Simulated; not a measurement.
# Si₄N: geometry relaxation

System: Si₄N (slab, 10 atoms in the cell).
Method: DFT PBE+D3(BJ), scalar-relativistic, plane waves, PAW, PAW set soft_1.

The input holds or restrains some coordinates. Forces given for the steps count only the free coordinates.

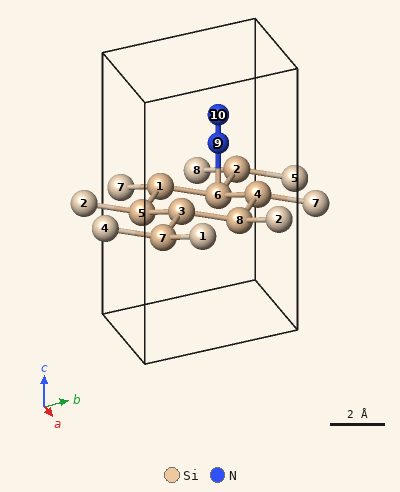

*The starting structure (ball-and-stick view of the cell of the calculation, with the vacuum cut short, seen slightly off an axis; neighbours outside the cell are drawn fainter; atoms are numbered from 1 in the order of the input). An atom can appear more than once, as a periodic image.*

The input:
```yaml
crystal:
  lattice:
    - [7.6950509528, 0.0, 0.0]
    - [-3.8475254764, 6.6641096085, 0.0]
    - [0.0, 0.0, 17.0707979125]
  atoms:
    - { symbol: Si, position: [0.1666666667, 0.3333333333, 0.2618974189] }
    - { symbol: Si, position: [0.1666666667, 0.8333333333, 0.2618974189] }
    - { symbol: Si, position: [0.6666666667, 0.3333333333, 0.2618974189] }
    - { symbol: Si, position: [0.6666666667, 0.8333333333, 0.2618974189] }
    - { symbol: Si, position: [0.3333333333, 0.1666666667, 0.2343182797] }
    - { symbol: Si, position: [0.3333333333, 0.6666666667, 0.2343182797] }
    - { symbol: Si, position: [0.8333333333, 0.1666666667, 0.2343182797] }
    - { symbol: Si, position: [0.8333333333, 0.6666666667, 0.2343182797] }
    - { symbol: "N", position: [0.3333333333, 0.6666666667, 0.353281548] }
    - { symbol: "N", position: [0.3333333333, 0.6666666667, 0.4177190749] }
basis:
  ecutwfc: 420
kpoints:
  mp_grid: { grid: [6, 6, 1] }
hamiltonian:
  xc: pbe
  pseudopotentials: { kind: paw, paw: { folder: soft_1 } }
  dispersion: d3bj
scf:
  occupations: { method: gaussian, width: 0.1 }
output:
  forces: true
  eigenvalues: true
relax:
  adjacent_minimum: "off"
  f_tol: 0.025
  max_steps: 30
  constraints: [{ sites: [] }, { sites: [8, 9], fix: xy }]
efield:
  axis: 3
  dipole_correction: true
  ramp_width: 0.04
```

Run on 1 thread of Arm Neoverse V2, 24 GiB of memory available, shared host.

Launch command:
```bash
dft run input.yaml --threads 1 --pin off --max-ram 3072MiB --backend cpu --events-out ev --progress --plain --runs-dir out
```

The program's output:
```
Error: invalid value for `relax.constraints`: `sites: []` names no atom of the resolved cell
```

What the run reported:

| quantity | value |
| --- | --- |
| outcome | refused by the program |

Diagnosis:

The program refused the input: “invalid value for `relax.constraints`: `sites: []` names no atom of the resolved cell”

Time and hardware: the PBE+D3(BJ) relaxation behind this (10 atoms in its input) lasted 0.04 s of wall time on one thread of Arm Neoverse V2. The machine was shared, so the time is rough. The program was a development build.
